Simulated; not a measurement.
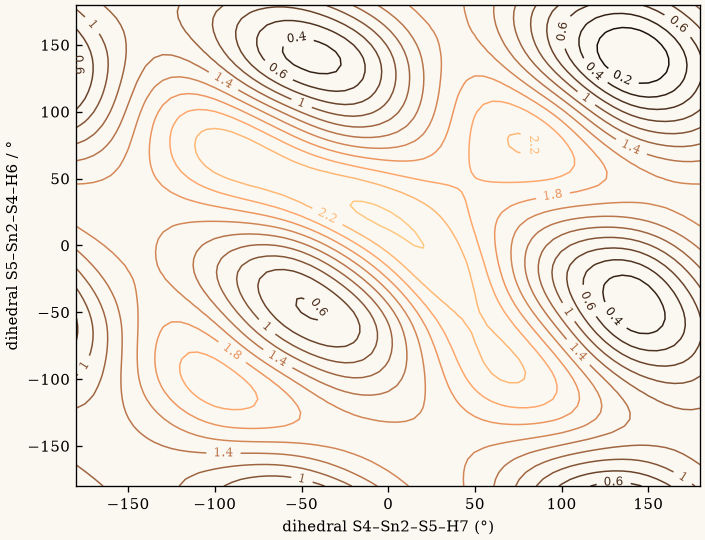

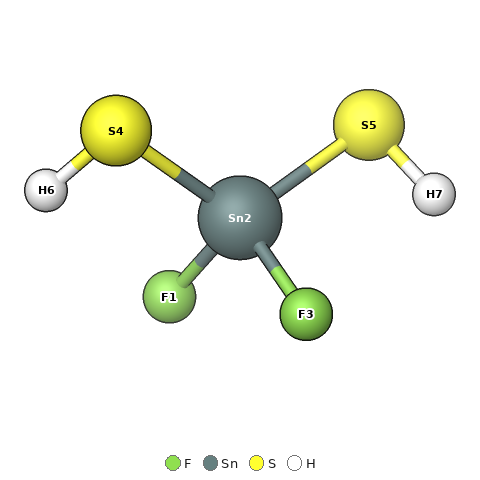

Energy landscape of F2H2S2Sn, SMILES [F][Sn]([F])([SH])[SH]. The first coordinate is: dihedral S4–Sn2–S5–H7; the second: dihedral S5–Sn2–S4–H6. Nothing is relaxed (all other coordinates rigid). The scan uses a 9 × 9 grid. Points are written as (first, second). Energies are in kcal/mol, from the lowest grid point. All numbers below come from RKS PBE-D4/def2-TZVP.

Drawn: contour lines labelled in kcal/mol. Between grid points the surface is interpolated. The second picture is the structure at the lowest point.

### Where are the wells?

The lowest grid point is at (140°, 140°). Higher local minima lie near (140°, −60°) (0.35 kcal/mol above the lowest at that grid point); (−60°, 140°) (0.41 kcal/mol above the lowest at that grid point); (−20°, −60°) (0.74 kcal/mol above the lowest at that grid point). The highest grid point, (−20°, 20°), lies 2.35 kcal/mol above the lowest. On the interpolated surface the easiest way out of the lowest well to the well at about (140°, −45°) passes a barrier of about 1.3 kcal/mol. Round the minimum the valley is somewhat tilted: raising dihedral S4–Sn2–S5–H7 shifts the best value of dihedral S5–Sn2–S4–H6 downwards (coupling k₁₂/√(k₁₁k₂₂) about 0.3).

Each point was launched as `dft run input.yaml --threads 1 --pin off --max-ram 2560MiB --backend cpu --events-out ev --progress --plain --runs-dir out`. Time for the 81 points that were run: 15 min on 1 thread of Arm Neoverse V1, on a shared host.
